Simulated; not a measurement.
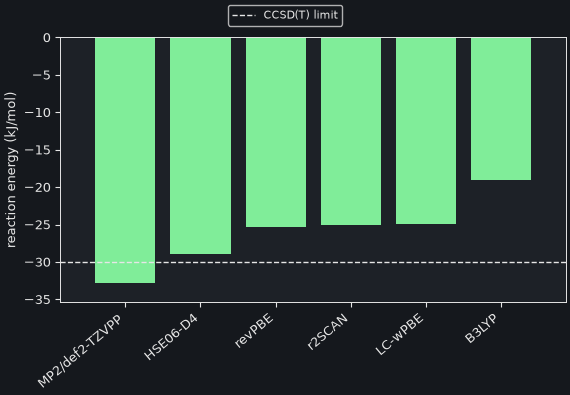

Electronic reaction energy of C₄H₁₀O (CCOCC) + C₂H₆S (CCS) → C₄H₁₀S (CCSCC) + C₂H₆O (CCO) (SMILES in brackets) at several levels (functionals in def2-TZVPP unless a basis is named), isolated molecules at PBE0-D4 triple-zeta geometries, minima by their frequencies, no zero-point or thermal terms. The line is frozen-core CCSD(T) at the basis limit (MP2 extrapolated from triple and quadruple zeta, plus CCSD(T) less MP2 in a smaller set). No dispersion term is added to revPBE, r2SCAN, LC-wPBE and B3LYP. The distance of MP2/def2-TZVPP to the limit includes basis error. The limit lies 4.8 kJ/mol from CCSD(T)/def2-TZVPP, so the line itself is uncertain by a part of that.

**What do zero-point energy and temperature add?**

Zero-point change 4.5 kJ/mol; at 298.15 K and 1 bar the CCSD(T) limit plus thermal terms gives an enthalpy of reaction of −25.3 and a free energy of −23.5 kJ/mol (harmonic PBE0-D4 modes, ideal gas).

**Give the values.**

```
         level  kJ/mol  less CCSD(T) limit
MP2/def2-TZVPP   −32.8                −2.7
      HSE06-D4   −29.0                 1.1
        revPBE   −25.3                 4.7
        r2SCAN   −25.1                 5.0
       LC-wPBE   −25.0                 5.1
         B3LYP   −19.0                11.0
 CCSD(T) limit   −30.0                 0.0
```

Note: one conformer of each flexible molecule.
